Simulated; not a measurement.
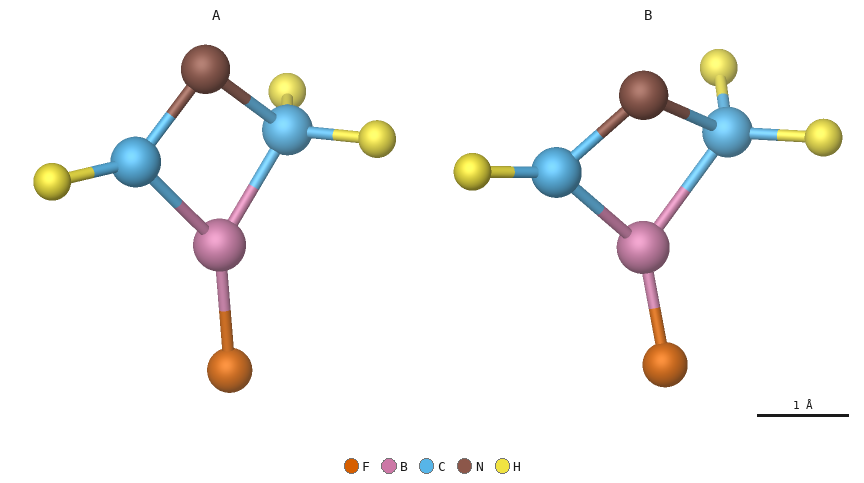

Two geometries of C2H3BFN (coarse preliminary run), drawn at one scale. One is the start of a relaxation, the other its converged end. A ball-and-stick model, seen at a tilt.

All numbers below come from RKS PBE-D4/def2-SVP. Set-up: force threshold 0.03 eV/Å; at most 200 steps.

Q: Which of the two is the end point?

A: Structure B is the relaxed one. The start comes from a force field. The energy falls by 107.7 kJ/mol in 10 accepted moves (13 points after the start). Largest force component: 5 eV/Å at the start, 0.019 eV/Å at the end. The line search rejected the trial steps at points 3, 6, 12 of the run, counted from 0. The largest move after the best rigid fit is that of the N atom, 0.33 Å. By element the largest moves are N 0.33 Å, F 0.31 Å, H 0.29 Å, C 0.19 Å, B 0.12 Å. Among the contacts that change: B–F 1.477 → 1.330 Å, B–C 1.486 → 1.588 Å, C–N 1.458 → 1.521 Å, C–H 1.071 → 1.107 Å. Bond angles that change, for instance: B–C–H 131.8° → 146.6°, B–C–N 93.4° → 80.7°, B–C–H 111.3° → 121.1°.

Run time: a run of the calculation behind this (8 atoms in its input) took 23 s (wall time) on 2 threads of Arm Neoverse V1. The command was `dft run in.yaml --threads 2 --pin off --events-out ev --progress --plain --max-ram 4352MiB`. The host was shared, and the program was a development build.
